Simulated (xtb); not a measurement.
# Energy and gradient calculation of C4H13NSi (charge +1)

System: C4H13NSi (SiH3(NHtBu)), charge +1, multiplicity 2.
Method: GFN1-xTB (xtb 6.7.1).

The geometry is that of the parent species in another charge or spin state. The geometry comes from this level: GFN2-xTB.

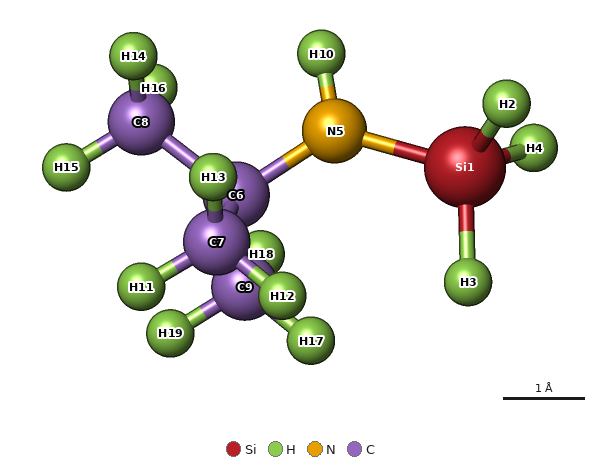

Fig. 1: The structure as given in the input (ball-and-stick view, seen at a tilt; atoms are numbered from 1 in the order of the input). Bond lengths as drawn: C–C 1.53 Å, C–H 1.09 Å, C–N 1.45 Å, H–N 1.01 Å, H–Si 1.46 to 1.47 Å and N–Si 1.71 Å.

Summary

- outcome: converged
- electrons treated: 37
- total energy: −20.068671 hartree
- dispersion energy: −0.008100 hartree
- basis functions: 56
- largest force: 1.879 eV/Å
- hardware: 1 thread of Intel Xeon (Sapphire Rapids), 64 GiB of memory available, shared host
- peak memory: 0.071 GiB

Input file (input.xyz)
```
19
SiH3(NHtBu)
Si     0.12835     2.08135     1.20988
H      0.09865     2.09351     2.67952
H      1.51667     2.10225     0.75139
H     -0.56703     3.27611     0.70945
N     -0.63363     0.66532     0.62245
C     -0.10804    -0.40811    -0.20707
C      1.06792    -1.09023     0.50190
C     -1.22161    -1.43380    -0.43677
C      0.35406     0.14708    -1.55990
H     -1.60657     0.53907     0.84735
H      1.43508    -1.92706    -0.08732
H      1.87794    -0.38226     0.64933
H      0.75176    -1.45681     1.47554
H     -1.56159    -1.84454     0.51209
H     -0.86094    -2.25243    -1.05515
H     -2.06744    -0.97056    -0.94121
H      1.15761     0.86328    -1.41549
H     -0.47098     0.65368    -2.05533
H      0.70977    -0.65585    -2.20066
```

File detailed.inp
```
$chrg 1
$spin 1
$end
```

Launch command:
```bash
xtb input.xyz --grad --gfn 1 --input detailed.inp > xtb.out 2> xtb.err
```

The program's output
```
* xtb version 6.7.1
   ID    Z sym.   atoms
    1   14 Si     1
    2    1 H      2-4, 10-19
    3    7 N      5
    4    6 C      6-9

           -------------------------------------------------
          |                Calculation Setup                |
           -------------------------------------------------

          program call               : xtb input.xyz --grad --gfn 1 --input detailed.inp
          coordinate file            : input.xyz
          omp threads                :                     1

           -------------------------------------------------
          |                 G F N 1 - x T B                 |
           -------------------------------------------------

      * Hamiltonian:
        H0-scaling (s, p, d)           1.850000    2.250000    2.000000
        zeta-weighting                 0.000000
      * Dispersion:
        s8                             2.400000
        a1                             0.630000
        a2                             5.000000
        s9                             0.000000
      * Repulsion:
        kExp                           1.500000
        rExp                           1.000000
      * Coulomb:
        alpha                          2.000000
        third order                    atomic
        anisotropic                    false
      * Halogen bond correction:
        rad-scale                      1.300000
        damping                        0.440000

          ...................................................
          :                      SETUP                      :
          :.................................................:
          :  # basis functions                  56          :
          :  # atomic orbitals                  55          :
          :  # shells                           39          :
          :  # electrons                        37          :
          :  # halogen bonds                     0          :
          :  max. iterations                   250          :
          :  Hamiltonian                  GFN1-xTB          :
          :  restarted?                      false          :
          :  GBSA solvation                  false          :
          :  PC potential                    false          :
          :  electronic temp.          300.0000000     K    :
          :  accuracy                    1.0000000          :
          :  -> integral cutoff          0.2500000E+02      :
          :  -> integral neglect         0.1000000E-07      :
          :  -> SCF convergence          0.1000000E-05 Eh   :
          :  -> wf. convergence          0.2000000E-04 e    :
          :  Broyden damping             0.4000000          :
          :  net charge                          1          :
          :  unpaired electrons                  1          :
          ...................................................

 iter      E             dE          RMSdq      gap      omega  full diag
   1    -20.2066416 -0.202066E+02  0.710E+00    5.82       0.0  T
   2    -20.2803236 -0.736819E-01  0.455E+00    6.79       1.0  T
   3    -20.2423972  0.379264E-01  0.209E+00    5.06       1.0  T
   4    -20.3194087 -0.770116E-01  0.389E-01    6.52       1.0  T
   5    -20.3208659 -0.145712E-02  0.173E-01    6.46       1.0  T
   6    -20.3209801 -0.114225E-03  0.543E-02    6.48       1.0  T
   7    -20.3209304  0.497180E-04  0.470E-02    6.45       1.0  T
   8    -20.3210278 -0.974373E-04  0.932E-03    6.47       2.5  T
   9    -20.3210265  0.131006E-05  0.870E-03    6.48       2.6  T
  10    -20.3210288 -0.229639E-05  0.371E-03    6.47       6.2  T
  11    -20.3210292 -0.359635E-06  0.154E-03    6.47      14.9  T
  12    -20.3210292 -0.800953E-07  0.379E-05    6.47     605.1  T
  13    -20.3210292 -0.556888E-10  0.257E-06    6.47    8913.3  T

   *** convergence criteria satisfied after 13 iterations ***

         #    Occupation            Energy/Eh            Energy/eV
      -------------------------------------------------------------
         1        2.0000           -0.9752321             -26.5374
       ...           ...                  ...                  ...
        13        2.0000           -0.6702393             -18.2381
        14        2.0000           -0.6671064             -18.1529
        15        2.0000           -0.6654659             -18.1082
        16        2.0000           -0.6498264             -17.6827
        17        2.0000           -0.6480082             -17.6332
        18        1.9996           -0.6374830             -17.3468
        19        1.0004           -0.6225814             -16.9413 (HOMO)
        20                         -0.3847200             -10.4688 (LUMO)
        21                         -0.3636145              -9.8945
        22                         -0.3580339              -9.7426
        23                         -0.3051733              -8.3042
        24                         -0.2828848              -7.6977
       ...                                ...                  ...
        55                          1.2035173              32.7494
      -------------------------------------------------------------
                  HL-Gap            0.2378614 Eh            6.4725 eV
             Fermi-level           -0.5668415 Eh          -15.4245 eV

 SCC (total)                   0 d,  0 h,  0 min,  0.019 sec
 SCC setup                      ...        0 min,  0.000 sec (  0.553%)
 Dispersion                     ...        0 min,  0.000 sec (  0.310%)
 classical contributions        ...        0 min,  0.000 sec (  0.129%)
 integral evaluation            ...        0 min,  0.004 sec ( 22.644%)
 iterations                     ...        0 min,  0.005 sec ( 27.208%)
 molecular gradient             ...        0 min,  0.009 sec ( 47.998%)
 printout                       ...        0 min,  0.000 sec (  1.109%)

         :::::::::::::::::::::::::::::::::::::::::::::::::::::
         ::                     SUMMARY                     ::
         :::::::::::::::::::::::::::::::::::::::::::::::::::::
         :: total energy             -20.068671370967 Eh    ::
         :: gradient norm              0.054036349145 Eh/a0 ::
         :: HOMO-LUMO gap              6.472538256380 eV    ::
         ::.................................................::
         :: SCC energy               -20.321029240653 Eh    ::
         :: -> electrostatic           0.096436791394 Eh    ::
         :: repulsion energy           0.260457489324 Eh    ::
         :: dispersion energy         -0.008099619639 Eh    ::
         :: halogen bond corr.         0.000000000000 Eh    ::
         :: add. restraining           0.000000000000 Eh    ::
         :: total charge               1.000000000000 e     ::
         :::::::::::::::::::::::::::::::::::::::::::::::::::::

           -------------------------------------------------
          |                Property Printout                |
           -------------------------------------------------

    * Orbital Energies and Occupations

         #    Occupation            Energy/Eh            Energy/eV
      -------------------------------------------------------------
         1        2.0000           -0.9752321             -26.5374
       ...           ...                  ...                  ...
         7        2.0000           -0.7430131             -20.2184
         8        2.0000           -0.7254938             -19.7417
         9        2.0000           -0.7243671             -19.7110
        10        2.0000           -0.7067455             -19.2315
        11        2.0000           -0.6913323             -18.8121
        12        2.0000           -0.6789855             -18.4761
        13        2.0000           -0.6702393             -18.2381
        14        2.0000           -0.6671064             -18.1529
        15        2.0000           -0.6654659             -18.1082
        16        2.0000           -0.6498264             -17.6827
        17        2.0000           -0.6480082             -17.6332
        18        1.9996           -0.6374830             -17.3468
        19        1.0004           -0.6225814             -16.9413 (HOMO)
        20                         -0.3847200             -10.4688 (LUMO)
        21                         -0.3636145              -9.8945
        22                         -0.3580339              -9.7426
        23                         -0.3051733              -8.3042
        24                         -0.2828848              -7.6977
        25                         -0.2823643              -7.6835
        26                         -0.2750255              -7.4838
        27                         -0.2516270              -6.8471
        28                         -0.2392164              -6.5094
        29                         -0.2372610              -6.4562
        30                         -0.2306635              -6.2767
       ...                                ...                  ...
        55                          1.2035173              32.7494
      -------------------------------------------------------------
                  HL-Gap            0.2378614 Eh            6.4725 eV
             Fermi-level           -0.5668415 Eh          -15.4245 eV

  Mulliken/CM5 charges         n(s)   n(p)   n(d)
     1Si    0.44328  0.21533   1.285  1.650  0.621
     2H     0.02593  0.11208   0.974  0.000  0.000
     3H    -0.03573  0.05287   1.036  0.000  0.000
     4H     0.02457  0.11065   0.975  0.000  0.000
     5N    -0.25982 -0.58507   1.495  3.765  0.000
     6C     0.17150  0.19602   1.080  2.748  0.000
     7C    -0.07919 -0.22200   1.030  3.049  0.000
     8C    -0.11877 -0.26300   1.027  3.091  0.000
     9C    -0.07749 -0.22034   1.031  3.047  0.000
    10H     0.26690  0.46825   0.733  0.000  0.000
    11H     0.08034  0.13391   0.920  0.000  0.000
    12H     0.06530  0.12211   0.935  0.000  0.000
    13H     0.07113  0.12694   0.929  0.000  0.000
    14H     0.06631  0.12159   0.934  0.000  0.000
    15H     0.07318  0.12676   0.927  0.000  0.000
    16H     0.06542  0.12070   0.935  0.000  0.000
    17H     0.06543  0.12222   0.935  0.000  0.000
    18H     0.07091  0.12662   0.929  0.000  0.000
    19H     0.08079  0.13438   0.919  0.000  0.000

Wiberg/Mayer (AO) data.
largest (>0.10) Wiberg bond orders for each atom

 ---------------------------------------------------------------------------
     #   Z sym  total        # sym  WBO       # sym  WBO       # sym  WBO
 ---------------------------------------------------------------------------
     1  14 Si   3.972 --     5 N    1.157     3 H    0.928     4 H    0.837
                             2 H    0.835
     2   1 H    0.985 --     1 Si   0.835
     3   1 H    0.991 --     1 Si   0.928
     4   1 H    0.985 --     1 Si   0.837
     5   7 N    3.350 --     1 Si   1.157     6 C    1.003    10 H    0.884
     6   6 C    3.913 --     8 C    1.005     5 N    1.003     7 C    0.914
                             9 C    0.908
     7   6 C    3.974 --    13 H    0.977    12 H    0.971    11 H    0.970
                             6 C    0.914
     8   6 C    3.989 --     6 C    1.005    15 H    0.979    16 H    0.974
                            14 H    0.973
     9   6 C    3.972 --    18 H    0.978    17 H    0.971    19 H    0.970
                             6 C    0.908
    10   1 H    0.936 --     5 N    0.884
    11   1 H    0.994 --     7 C    0.970
    12   1 H    0.998 --     7 C    0.971
    13   1 H    0.996 --     7 C    0.977
    14   1 H    0.996 --     8 C    0.973
    15   1 H    0.995 --     8 C    0.979
    16   1 H    0.997 --     8 C    0.974
    17   1 H    0.999 --     9 C    0.971
    18   1 H    0.996 --     9 C    0.978
    19   1 H    0.994 --     9 C    0.970
 ---------------------------------------------------------------------------

Topologies differ in total number of bonds
Writing topology from bond orders to xtbtopo.mol

 dipole moment from electron density (au)
     X       Y       Z
  -0.7543   0.9790   0.8213  total (Debye):    3.772

           -------------------------------------------------
          | TOTAL ENERGY              -20.068671370967 Eh   |
          | GRADIENT NORM               0.054036349145 Eh/α |
          | HOMO-LUMO GAP               6.472538256380 eV   |
           -------------------------------------------------

------------------------------------------------------------------------
------------------------------------------------------------------------
 total:
 *  cpu-time:     0 d,  0 h,  0 min,  0.027 sec
 * ratio c/w:     1.000 speedup
 SCF:
 *  cpu-time:     0 d,  0 h,  0 min,  0.019 sec
 * ratio c/w:     1.000 speedup
```

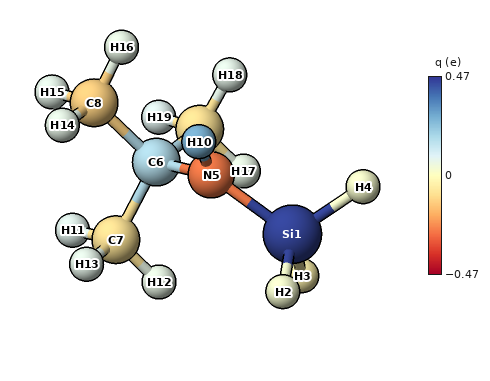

Fig. 2: Mulliken charges, as the colour of each atom (ball-and-stick view, seen at a tilt; atoms are numbered from 1 in the order of the input). By element: Si +0.44, H −0.04 to +0.27, N −0.26 and C −0.12 to +0.17 e.
